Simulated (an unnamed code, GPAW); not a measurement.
# A 13-layer slab of Ta(111): work function by functional and basis

Aim: the work function of both faces of a 13-layer slab of Ta(111), and its spread over functionals and bases.

Method: unnamed-code plane waves; slab in vacuum with a dipole correction, relaxation; PAW set soft_1, in the first sound run; inputs show where later runs differ, in GPAW 26.7.0 and the unnamed code.

## Step 1: The structure

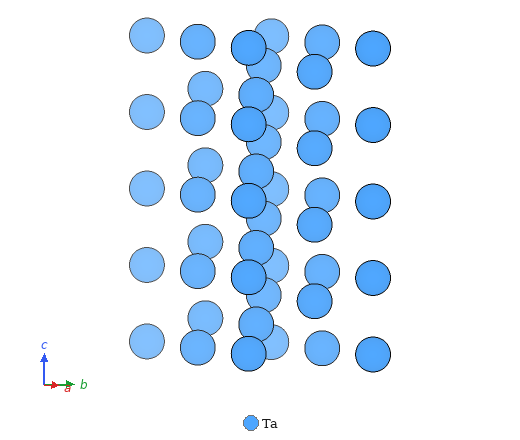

Start, viewed from the side, with the c axis up; tantalum blue. 2×1×1 cells are drawn. Some periodic images of atoms are drawn too.

The cell holds 13 atoms: 13 Ta. Its edges and angles: a = 4.681 Å, b = 4.681 Å, c = 29.466 Å, α = 90.0°, β = 90.0°, γ = 60.0°. Vacuum lies along c.

## Step 2: Relaxation

The atoms are relaxed first, since the surface dipole, and with it the work function, follows the positions of the outer layers. The lowest 6 atoms are held at bulk positions and keep their forces.

Contents of input.yaml:

```yaml
crystal:
  lattice:
    - [4.6810468915, 0.0, 0.0]
    - [2.3405234457, 4.0539055243, 0.0]
    - [0.0, 0.0, 29.4661763461]
  atoms:
    - { symbol: Ta, position: [0.0, 0.0, 0.3054349466] }
    - { symbol: Ta, position: [0.3333333333, 0.3333333333, 0.3378624555] }
    - { symbol: Ta, position: [0.6666666667, 0.6666666667, 0.3702899644] }
    - { symbol: Ta, position: [0.0, 0.0, 0.4027174733] }
    - { symbol: Ta, position: [0.3333333333, 0.3333333333, 0.4351449822] }
    - { symbol: Ta, position: [0.6666666667, 0.6666666667, 0.4675724911] }
    - { symbol: Ta, position: [0.0, 0.0, 0.5] }
    - { symbol: Ta, position: [0.3333333333, 0.3333333333, 0.5324275089] }
    - { symbol: Ta, position: [0.6666666667, 0.6666666667, 0.5648550178] }
    - { symbol: Ta, position: [0.0, 0.0, 0.5972825267] }
    - { symbol: Ta, position: [0.3333333333, 0.3333333333, 0.6297100356] }
    - { symbol: Ta, position: [0.6666666667, 0.6666666667, 0.6621375445] }
    - { symbol: Ta, position: [0.0, 0.0, 0.6945650534] }
kpoints:
  mp_grid: { grid: [8, 8, 1] }
hamiltonian:
  xc: pbe
  pseudopotentials: { kind: paw, paw: { folder: soft_1 } }
scf:
  occupations: { method: fermi_dirac, width: 0.1 }
efield:
  axis: 3
  dipole_correction: true
  ramp_width: 0.05
relax:
  f_tol: 0.02
  max_steps: 60
  constraints: [{ sites: [0, 1, 2, 3, 4, 5] }]
output:
  write_potential: true
  write_density: true
  volumetric_format: npy
```

Run with:

```
> dft run input.yaml --threads 4 --pin off --max-ram 8192MiB --backend cpu --events-out ev --progress --plain --runs-dir out
```

Numbers of over 12 decimals in the logs are rounded to 6 here.

Log:

```text
Engine: dft, x86_64-unknown-linux-gnu
Pseudopotentials: kind: paw
Pseudopotential: Ta, paw, valence charge 13, recommended cutoff 420 eV (normal), soft_1/Ta.paw
Functional definition: PBE
  parameter kappa = 0.804
  parameter beta = 0.066725
  exchange = pbe_x(kappa = kappa, mu = beta*pi^2/3)
  correlation = pbe_c(beta = beta)
Crystal: 13 atoms, lattice volume = 559.166 Å³
Basis set: ecut = 420 eV, 10953 PW (Γ), exchange–correlation on 64×64×400 points (8 copies of the dense FFT grid, shifted against one another)
Bands: 102, of which v1, the nominal top of the filled ones, is band 85 counted from 1 (84 counted from 0)
Symmetry: 6 space group operations
k-points: 10 of 64 (time reversal used)
Non-local potential: Ta, projectors of the file, l = 0: 3, l = 1: 2, l = 2: 2, l = 3: 1
PAW form: soft (Blöchl's): semilocal exchange-correlation on the pseudo side does not see the compensation charge
PAW one-centre angular grid: Ta, 590 points (default); XC on 64 Gauss nodes
Initial density: superposition of atomic densities (neutral atoms: chi_scale 0, normalization atom)
Initial wavefunctions: pseudopotential atomic-orbital guess
Functional: x = pbe(κ = 0.804, μ = 0.219515), c = pbe(β = 0.066725)
SCF iter   1: F=—  HF=-129135.757536 eV  |F-HF|=—  |Δ(HF+E_count)|=         —  Δρ=4.63e-2  dr2=2.40e2  ethr=3.10e-3  p=0.000 e·Å  D=1.17e-14 V/Å  ΔV_dip=-0.00 eV  dr2_dipole=5.03e-9  V_vac-E_F(+/−)=7.55/7.55 eV  ⟨swp⟩=10.1  Hψ=5154  notcnv=0
efield: sawtooth ramp at fractional position 0.9750 (placed from the atoms, in the widest stretch of the axis that holds none; the zero of the levels goes with the place), width 0.0500; the density the first Hamiltonian is built on has a dipole p = 0.000 e·Å; the dipole correction subtracts the counter field D = 1.17e-14 V/Å, which shifts the + side's vacuum level by -0.00 eV against the − side's; the planar-averaged density in the ramp window peaks in size at 6.3e-7 e/Å³
preconditioner: auto → LDOS  [metal: Δε(μ)=0.046 eV  Ē_g=4.317 eV  σ=0.100 eV  W_gap=0.12  n_scr=110 (ndim 8)  ℏωp=12.7 eV  f_vac=0.495  D(μ)=9.78/eV (n_scr^D=70)  β→1.0]
SCF iter   2: F=—  HF=-129147.081198 eV  |F-HF|=—  |Δ(HF+E_count)|=    1.13e1  Δρ=7.43e-2  dr2=1.29e3  ethr=3.10e-3  p=0.000 e·Å  D=1.27e-5 V/Å  ΔV_dip=-0.00 eV  dr2_dipole=7.84e-6  V_vac-E_F(+/−)=-1.07/-1.07 eV  ⟨swp⟩=20.1  Hψ=11234  notcnv=0  defer=5  recentre
SCF iter   3: F=—  HF=-129128.701475 eV  |F-HF|=—  |Δ(HF+E_count)|=    1.84e1  Δρ=2.85e-2  dr2=1.02e2  ethr=3.10e-3  p=-0.000 e·Å  D=-7.74e-7 V/Å  ΔV_dip=0.00 eV  dr2_dipole=1.23e-8  V_vac-E_F(+/−)=6.12/6.12 eV  ⟨swp⟩=13.6  Hψ=5627  notcnv=0
SCF iter   4: F=—  HF=-129125.937417 eV  |F-HF|=—  |Δ(HF+E_count)|=    2.76e0  Δρ=8.05e-3  dr2=3.04e0  ethr=3.10e-3  p=-0.000 e·Å  D=-6.01e-5 V/Å  ΔV_dip=0.00 eV  dr2_dipole=2.50e-8  V_vac-E_F(+/−)=9.92/9.95 eV  ⟨swp⟩=8.7  Hψ=2509  notcnv=0  defer=14
SCF iter   5: F=—  HF=-129125.334089 eV  |F-HF|=—  |Δ(HF+E_count)|=   6.03e-1  Δρ=4.42e-3  dr2=8.40e-1  ethr=1.80e-3  p=-0.000 e·Å  D=-2.50e-5 V/Å  ΔV_dip=0.00 eV  dr2_dipole=4.13e-8  V_vac-E_F(+/−)=7.47/7.49 eV  ⟨swp⟩=4.8  Hψ=1545  notcnv=0  defer=5
SCF iter   6: F=—  HF=-129125.043238 eV  |F-HF|=—  |Δ(HF+E_count)|=   2.91e-1  Δρ=2.57e-3  dr2=5.57e-1  ethr=4.97e-4  p=-0.000 e·Å  D=-2.45e-5 V/Å  ΔV_dip=0.00 eV  dr2_dipole=1.48e-7  V_vac-E_F(+/−)=4.11/4.12 eV  ⟨swp⟩=6.3  Hψ=2055  notcnv=0  defer=4
SCF iter   7: F=—  HF=-129125.026035 eV  |F-HF|=—  |Δ(HF+E_count)|=   1.72e-2  Δρ=6.58e-4  dr2=1.37e-2  ethr=3.30e-4  p=-0.000 e·Å  D=-1.26e-5 V/Å  ΔV_dip=0.00 eV  dr2_dipole=1.83e-10  V_vac-E_F(+/−)=4.09/4.10 eV  ⟨swp⟩=1.9  Hψ=1109  notcnv=0  defer=1
SCF iter   8: F=—  HF=-129125.024555 eV  |F-HF|=—  |Δ(HF+E_count)|=   1.48e-3  Δρ=3.78e-4  dr2=1.18e-2  ethr=8.13e-6  p=-0.000 e·Å  D=-4.92e-6 V/Å  ΔV_dip=0.00 eV  dr2_dipole=4.03e-9  V_vac-E_F(+/−)=3.67/3.67 eV  ⟨swp⟩=3.2  Hψ=1613  notcnv=0
SCF iter   9: F=—  HF=-129125.025373 eV  |F-HF|=—  |Δ(HF+E_count)|=   8.18e-4  Δρ=1.22e-4  dr2=8.23e-4  ethr=6.98e-6  p=-0.000 e·Å  D=-6.29e-7 V/Å  ΔV_dip=0.00 eV  dr2_dipole=8.81e-10  V_vac-E_F(+/−)=3.39/3.39 eV  ⟨swp⟩=2.4  Hψ=1186  notcnv=0  defer=1
SCF iter  10: F=—  HF=-129125.025213 eV  |F-HF|=—  |Δ(HF+E_count)|=   1.61e-4  Δρ=8.41e-5  dr2=4.66e-4  ethr=4.87e-7  p=-0.000 e·Å  D=-1.01e-6 V/Å  ΔV_dip=0.00 eV  dr2_dipole=3.27e-12  V_vac-E_F(+/−)=3.51/3.51 eV  ⟨swp⟩=2.3  Hψ=1462  notcnv=0
SCF iter  11: F=—  HF=-129125.025209 eV  |F-HF|=—  |Δ(HF+E_count)|=   3.56e-6  Δρ=1.74e-5  dr2=1.02e-5  ethr=5.92e-9  p=-0.000 e·Å  D=-2.87e-7 V/Å  ΔV_dip=0.00 eV  dr2_dipole=1.11e-11  V_vac-E_F(+/−)=3.51/3.51 eV  ⟨swp⟩=14.6  Hψ=10467  notcnv=0
SCF iter  12: F=-129125.025211 eV  HF=-129125.025211 eV  |F-HF|=3.34e-8  |Δ(HF+E_count)|=   1.48e-6  Δρ=4.77e-6  dr2=3.15e-7  ethr=5.92e-9  p=-0.000 e·Å  D=-1.49e-7 V/Å  ΔV_dip=0.00 eV  dr2_dipole=9.20e-14  V_vac-E_F(+/−)=3.52/3.52 eV  ⟨swp⟩=13.6  Hψ=9169  notcnv=0
SCF 1 converged in 12 iterations: F = -129125.025211 eV  dr2 = 3.15e-7
  greatest PAW one-centre occupation: 0.999 electrons in one spin orbital (limit 2), on the Ta atom at site 7 (counted from 0), in its partial waves of l = 0
relax step   1: F+E_penalty+E_count = -129125.02521067 eV  Δ(F+E_penalty+E_count) = +0.000e0 eV  max|allowed force component| = 1.978e0 eV/Å  Δτ_max = 0.0000 Å  (12 SCF iters, dr2 threshold 1.00e-5 eV, accepted)
Initial density: handed on by an earlier stage of this run
Initial wavefunctions: those handed on with the density
iter 1 solved again at ethr=2.96e-3 eV; its pass at ethr=3.10e-3 eV (dr2=5.00e0 eV) is discarded
SCF iter   1: F=—  HF=-129125.524246 eV  |F-HF|=—  |Δ(HF+E_count)|=         —  Δρ=8.24e-3  dr2=5.61e0  ethr=2.96e-3  p=-0.000 e·Å  D=-2.60e-7 V/Å  ΔV_dip=0.00 eV  dr2_dipole=2.03e0  V_vac-E_F(+/−)=3.53/3.53 eV  ⟨swp⟩=1.0  Hψ=3640  notcnv=0
efield: sawtooth ramp at fractional position 0.9750 (handed on by an earlier solve), width 0.0500; the density the first Hamiltonian is built on has a dipole p = -0.000 e·Å; the dipole correction subtracts the counter field D = -2.60e-7 V/Å, which shifts the + side's vacuum level by +0.00 eV against the − side's; the planar-averaged density in the ramp window peaks in size at 3.8e-7 e/Å³
preconditioner: auto → LDOS  [metal: Δε(μ)=0.012 eV  Ē_g=3.601 eV  σ=0.100 eV  W_gap=0.03  n_scr=110 (ndim 8)  ℏωp=12.7 eV  f_vac=0.508  D(μ)=18.46/eV (n_scr^D=124)  β→1.0]
[...]
SCF iter   6: F=-129125.407491 eV  HF=-129125.407493 eV  |F-HF|=1.63e-6  |Δ(HF+E_count)|=   8.15e-7  Δρ=1.65e-5  dr2=5.10e-6  ethr=1.15e-8  p=-0.039 e·Å  D=-1.27e-2 V/Å  ΔV_dip=0.37 eV  dr2_dipole=5.55e-10  V_vac-E_F(+/−)=3.87/3.50 eV  ⟨swp⟩=14.3  Hψ=10205  notcnv=0
SCF 3 converged in 6 iterations: F = -129125.407491 eV  dr2 = 5.10e-6
  Residual-converged pass: ⟨swp⟩=1.0  Hψ=1060  notcnv=0  max |occ|·‖R‖ = 7.0e-9 eV (tolerance 1.0e-8 eV)  dr2=5.10e-6  dr2_onsite=1.96e-8  max |Δocc| = 8.9e-11
relax step   3: F+E_penalty+E_count = -129125.40749111 eV  Δ(F+E_penalty+E_count) = -2.051e-2 eV  max|allowed force component| = 1.989e-1 eV/Å  Δτ_max = 0.1175 Å  (6 SCF iters, dr2 threshold 1.94e-5 eV, accepted)
[...]
relax step   4: F+E_penalty+E_count = -129125.41508225 eV  Δ(F+E_penalty+E_count) = -7.591e-3 eV  max|allowed force component| = 2.063e-2 eV/Å  Δτ_max = 0.0390 Å  (6 SCF iters, dr2 threshold 3.14e-6 eV, accepted)
SCF iter   1: F=—  HF=-129125.415255 eV  |F-HF|=—  |Δ(HF+E_count)|=         —  Δρ=2.84e-4  dr2=6.90e-3  ethr=1.97e-5  p=-0.038 e·Å  D=-1.22e-2 V/Å  ΔV_dip=0.36 eV  dr2_dipole=1.20e-3  V_vac-E_F(+/−)=3.86/3.50 eV  ⟨swp⟩=1.9  Hψ=1315  notcnv=0
efield: sawtooth ramp at fractional position 0.9750 (handed on by an earlier solve), width 0.0500; the density the first Hamiltonian is built on has a dipole p = -0.038 e·Å; the dipole correction subtracts the counter field D = -1.22e-2 V/Å, which shifts the + side's vacuum level by +0.36 eV against the − side's; the planar-averaged density in the ramp window peaks in size at 2.9e-7 e/Å³
preconditioner: auto → LDOS  [metal: Δε(μ)=0.024 eV  Ē_g=3.613 eV  σ=0.100 eV  W_gap=0.06  n_scr=110 (ndim 8)  ℏωp=12.7 eV  f_vac=0.508  D(μ)=17.79/eV (n_scr^D=124)  β→1.0]
SCF iter   2: F=—  HF=-129125.415120 eV  |F-HF|=—  |Δ(HF+E_count)|=   1.35e-4  Δρ=7.62e-5  dr2=1.03e-4  ethr=4.08e-6  p=-0.038 e·Å  D=-1.23e-2 V/Å  ΔV_dip=0.36 eV  dr2_dipole=2.84e-7  V_vac-E_F(+/−)=3.86/3.50 eV  ⟨swp⟩=2.0  Hψ=1308  notcnv=0  defer=1
SCF iter   3: F=—  HF=-129125.415124 eV  |F-HF|=—  |Δ(HF+E_count)|=   4.32e-6  Δρ=3.49e-5  dr2=3.17e-5  ethr=6.09e-8  p=-0.038 e·Å  D=-1.22e-2 V/Å  ΔV_dip=0.36 eV  dr2_dipole=4.99e-7  V_vac-E_F(+/−)=3.86/3.50 eV  ⟨swp⟩=2.2  Hψ=1663  notcnv=0
SCF iter   4: F=—  HF=-129125.415132 eV  |F-HF|=—  |Δ(HF+E_count)|=   8.38e-6  Δρ=1.23e-5  dr2=4.44e-6  ethr=1.88e-8  p=-0.037 e·Å  D=-1.21e-2 V/Å  ΔV_dip=0.36 eV  dr2_dipole=1.54e-8  V_vac-E_F(+/−)=3.86/3.50 eV  ⟨swp⟩=1.7  Hψ=1188  notcnv=0
SCF iter   5: F=—  HF=-129125.415133 eV  |F-HF|=—  |Δ(HF+E_count)|=   2.78e-7  Δρ=3.37e-6  dr2=3.86e-7  ethr=2.63e-9  p=-0.037 e·Å  D=-1.21e-2 V/Å  ΔV_dip=0.36 eV  dr2_dipole=2.06e-8  V_vac-E_F(+/−)=3.86/3.50 eV  ⟨swp⟩=1.9  Hψ=1193  notcnv=0
SCF iter   6: F=-129125.415133 eV  HF=-129125.415133 eV  |F-HF|=1.79e-9  |Δ(HF+E_count)|=   7.28e-8  Δρ=6.90e-7  dr2=6.35e-9  ethr=5.92e-11  p=-0.037 e·Å  D=-1.21e-2 V/Å  ΔV_dip=0.36 eV  dr2_dipole=3.07e-10  V_vac-E_F(+/−)=3.85/3.50 eV  ⟨swp⟩=11.1  Hψ=8015  notcnv=0
SCF 5 converged in 6 iterations: F = -129125.415133 eV  dr2 = 6.35e-9
relax step   5: F+E_penalty+E_count = -129125.41513274 eV  Δ(F+E_penalty+E_count) = -5.049e-5 eV  max|allowed force component| = 5.206e-3 eV/Å  Δτ_max = 0.0043 Å  (6 SCF iters, accepted)
NSCF: frozen V_eff on 10 k-points
the band table was solved once a step of the walk had ended and its energy, with any forces and stress, was formed, with the checks that follow a solve (5169 applications of the Hamiltonian). They found nothing against the state; the energy, forces and stress were not computed again (output.eigenvalues in the input reference)
WARN: The output density's exchange-correlation potential varies sharply where the density is thin. Do not read a vacuum level from v_tot or v_xc, or from such a field of the output density. On a cell that repeats whose density bears no net charge and no dipole along the vacuum's axis use v_es (v_loc + v_h of the components); under efield.dipole_correction with no amplitude use v_es + v_field, which holds any externa [...]
SCF converged after 6 iterations
Free energy (F): -129125.415133 eV
Harris-Foulkes:  -129125.415133 eV  (|F-HF|=1.79e-9)
Internal energy: -129124.832875 eV  (E = F + TS)
E sigma→0 (E₀):  -129125.124004 eV
Entropy (-TS):   -0.582258 eV (-44.789 meV/atom)
Fermi energy:    5.736247 eV
Dipole field:    D = -0.012089 V/Å  (p = -0.037356 e·Å, saw-weighted, corrected)
Work function:   Φ+ = 3.8546 eV   Φ− = 3.4984 eV
Levels:          The Fermi level and band energies are counted from a zero that moves with the ramp; work functions are not
--- Per-component energies (eV) ---
  E_band       = -3543.454306
  E_kinetic    = 5102.886823
  E_local      = -232644.758494  (includes V_loc(G=0)·N_el)
  E_nonlocal   = -142.944216
  E_hartree    = 114251.820885
  E_xc         = -4166.442427
  E_vxc        = -3024.141619  (∫ρ·V_xc dr)
  E_paw        = -107959.056867  (= ΣΔE_a)
  E_vpaw       = -1338.099877  (= ΣTr[D̂ρ^β])
  E_aug_tail   = 0.001212  (compensation charges beyond the density's cutoff)
  E_efield     = 0.000226  (sawtooth field / dipole correction)
  E_vefield    = -0.023224  (∫n·V_field dr)
  E_ewald      = 96433.659982
  E_smearing   = -0.582258  (= −TS)
  E_closure    = -0.000000  (closes the sum)
  Σ components = -129125.415133   (vs F -129125.415133, Δ=0.00e0)
--- Forces (eV/Å), atoms counted from 1 ---
  atom   1  Ta     0.00000000    -0.00000000     1.96531379
  atom   2  Ta     0.00000000     0.00000000     0.21076289
  atom   3  Ta    -0.00000000     0.00000000    -1.30739112
  atom   4  Ta    -0.00000000     0.00000000    -0.68218647
  atom   5  Ta    -0.00000000     0.00000000    -0.21212406
  atom   6  Ta    -0.00000000    -0.00000000     0.02940175
  atom   7  Ta     0.00000000     0.00000000    -0.00018295
  atom   8  Ta     0.00000000     0.00000000     0.00021958
  atom   9  Ta    -0.00000000    -0.00000000     0.00165084
  atom  10  Ta    -0.00000000     0.00000000    -0.00520613
  atom  11  Ta     0.00000000     0.00000000    -0.00432121
  atom  12  Ta     0.00000000     0.00000000     0.00036076
  atom  13  Ta    -0.00000000     0.00000000     0.00373286
  max |Σ_I F_I| component: 3.05e-5 eV/Å
--- Band table (eV; the first three rows and the last of 10) ---
  k-point 0: bands = [... 81 lower, 5.1406, 5.4303, 5.4303, 5.5189, 5.7809, 5.9033, 5.9033, 6.1785, ... 13 higher]
  k-point 1: bands = [... 81 lower, 5.3035, 5.5069, 5.5282, 5.7166, 5.8705, 5.9159, 6.0471, 6.2315, ... 13 higher]
  k-point 2: bands = [... 81 lower, 5.5897, 5.7260, 5.7637, 5.8557, 5.9674, 6.0313, 6.2545, 6.3033, ... 13 higher]
  k-point 9: bands = [... 81 lower, 5.3753, 5.4220, 5.4373, 5.6119, 5.7025, 5.7602, 5.8154, 6.0716, ... 13 higher]
--- Relaxed structure (5 steps of the walk, 5 accepted, 0 SCFs on fresh bases) ---
  F+E_penalty+E_count = -129125.41513274 eV   max|allowed force component| = 5.206e-3 eV/Å
  atoms:
    - { symbol: Ta, position: [0.0, 0.0, 0.3054349466] }
    - { symbol: Ta, position: [0.333333, 0.333333, 0.3378624555] }
    - { symbol: Ta, position: [0.666667, 0.666667, 0.370290] }
    - { symbol: Ta, position: [0.0, 0.0, 0.4027174733] }
    - { symbol: Ta, position: [0.333333, 0.333333, 0.4351449822] }
    - { symbol: Ta, position: [0.666667, 0.666667, 0.467572] }
    - { symbol: Ta, position: [2.488126408512184e-19, -1.2440632042560943e-19, 0.500534] }
    - { symbol: Ta, position: [0.333333, 0.333333, 0.533615] }
    - { symbol: Ta, position: [0.666667, 0.666667, 0.565347] }
    - { symbol: Ta, position: [-4.846738995104e-19, 2.4233694975519974e-19, 0.596242] }
    - { symbol: Ta, position: [0.333333, 0.333333, 0.634027] }
    - { symbol: Ta, position: [0.666667, 0.666667, 0.660705] }
    - { symbol: Ta, position: [-4.272495375661964e-18, 2.1362476878309845e-18, 0.685395] }
```

Run time: 1.8 min. Hardware: 4 threads of AMD EPYC 7R43, shared host; peak memory 1.5 GiB; 7.2 min of CPU time.

Relaxation path:

```tsv
step	energy less that of the first step (eV)	largest force component (eV/Å)
1	0.0000	1.9784
2	-0.3618	0.5577
3	-0.3823	0.1989
4	-0.3899	0.0206
5	-0.3899	0.0052
```

The run keeps the 6 symmetry operations that it works with, so distortions that break them were not tested.

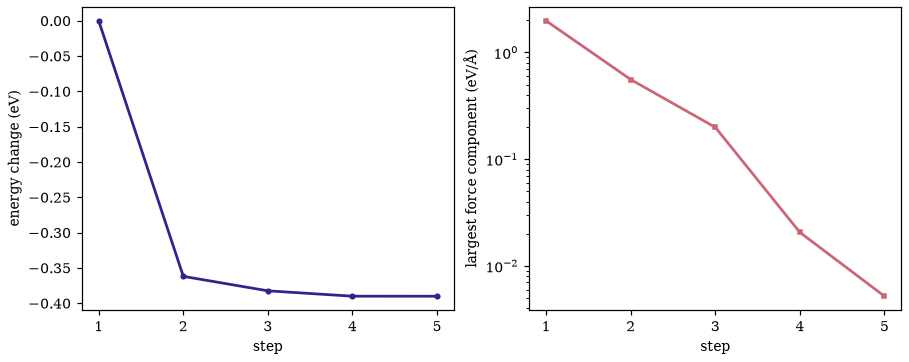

Energy and largest force along the relaxation.

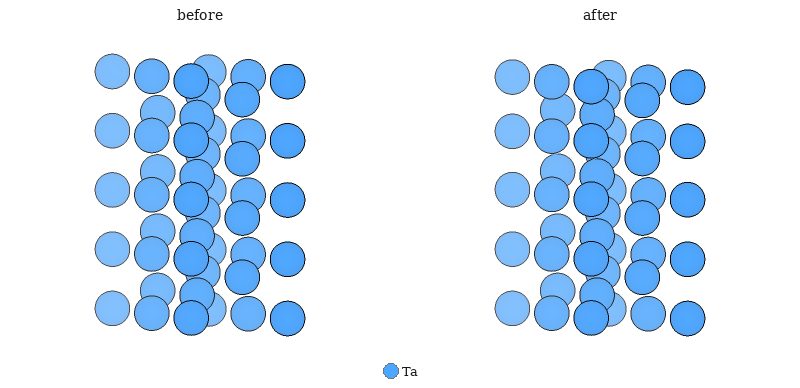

Before and after, at one scale.

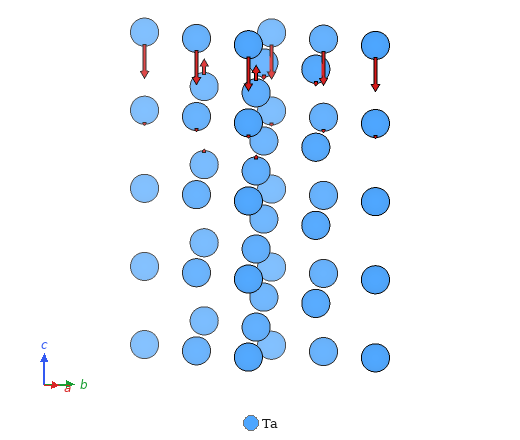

Displacements in the relaxation, exaggerated; the longest in the cell stands for 0.27 Å. 2×1×1 cells are drawn. Some periodic images of atoms are drawn too.

The atoms that moved most (Å):

```tsv
atom	dx	dy	dz	length
Ta13	0.000	0.000	-0.270	0.270
Ta11	0.000	0.000	0.127	0.127
Ta12	0.000	0.000	-0.042	0.042
Ta8	0.000	0.000	0.035	0.035
Ta10	0.000	0.000	-0.031	0.031
Ta7	0.000	0.000	0.016	0.016
Ta9	0.000	0.000	0.014	0.014
```

Numbers from this step:

```
free energy             : -129125.4151 eV
smearing term TS        : 0.5823 eV
symmetry operations     : 6
upper work function     : 3.855 eV
lower work function     : 3.498 eV
dipole along the normal : -0.03736 e·Å
dipole field            : -0.01209 V/Å
vacuum level above      : 9.591 eV
vacuum level below      : 9.235 eV
```

The electrostatic potential energy of an electron (with the applied field's), less the Fermi level, planar mean by z:

```tsv
z (Å)	electrostatic potential energy of an electron (with the applied field's), less the Fermi level, planar mean (eV)
0	3.68
2	3.50
4	3.50
6	3.47
8	0.939
10	-9.49
12	-9.53
14	-9.42
16	-9.83
18	-8.42
20	-11.5
22	3.38
24	3.85
26	3.85
28	3.85
```

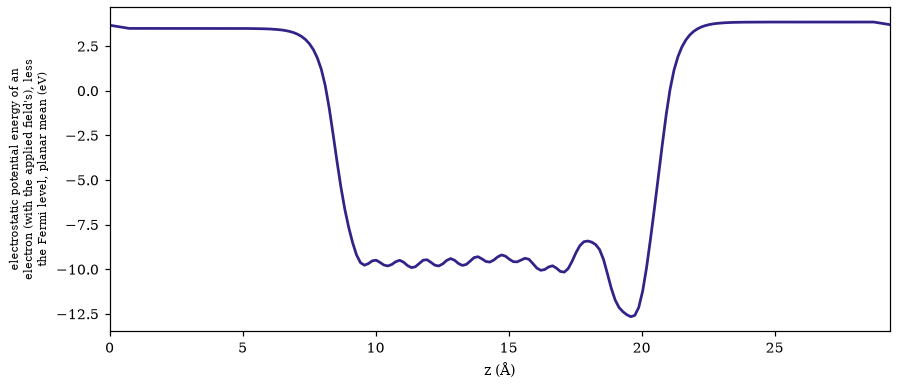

Electrostatic potential energy of an electron (with the applied field's), less the Fermi level, planar mean, plotted against z.

The valence density, planar mean by z:

```tsv
z (Å)	valence density, planar mean (e/Å³)
4	1.1e-5
6	8.4e-4
8	0.0775
10	0.698
12	0.708
14	0.706
16	0.735
18	0.630
20	0.818
22	0.0130
24	1.5e-4
26	1.9e-6
```

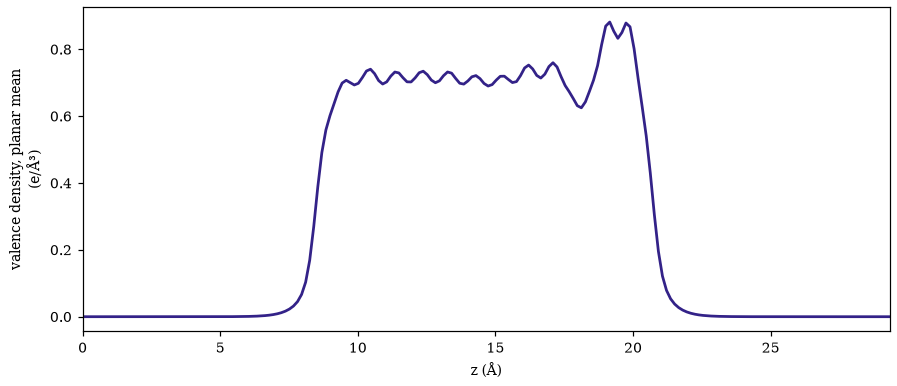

Valence density, planar mean, plotted against z.

The relaxation lowered the energy of the cell by 0.390 eV.

(Continued in part 2 of 3.)

[Logs are printed without paths, hosts, clocks, repeated set-up lines and the standing remarks that a program may print on its own settings, such as how far it seeks lower states.]

[Hosts, paths, dates, database ids (printed as entryN), source tags and the programs' standing remarks are cut or masked in the printed files.]
